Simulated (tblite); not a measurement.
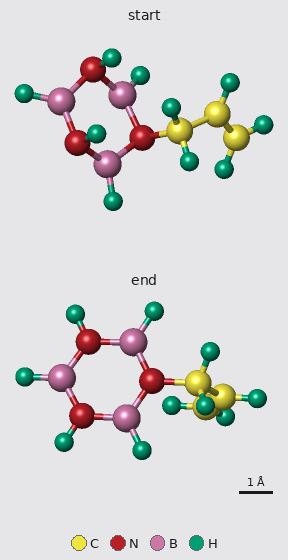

The structure of C3H10B3N3 before (top) and after (bottom) a relaxation, at one scale.

A ball-and-stick model, seen at a tilt.

Theory: GFN2-xTB geometry optimisation, gas phase (tblite 0.8.0). 

Question: Summarise the run.

Answer: The largest move after the best rigid fit is that of an H atom, 2.21 Å. By element the largest moves are H 2.21 Å, N 1.31 Å, B 1.25 Å, C 1.00 Å. Among the contacts that change: B–N 1.545 → 1.421 Å, H–N 1.060 → 1.008 Å, C–N 1.492 → 1.451 Å, C–H 1.129 → 1.097 Å. Bond angles that change, for instance: B–N–B 107.2° → 123.2°, B–N–B 108.6° → 120.8°, B–N–H 106.6° → 118.6°. Groups turn about C–C by about 65°. The energy falls by 5.213 eV in 214 geometry steps. Cost: 4.2 s on 1 thread of Intel(R) Xeon(R) Processor @ 2.50GHz, on a shared host.
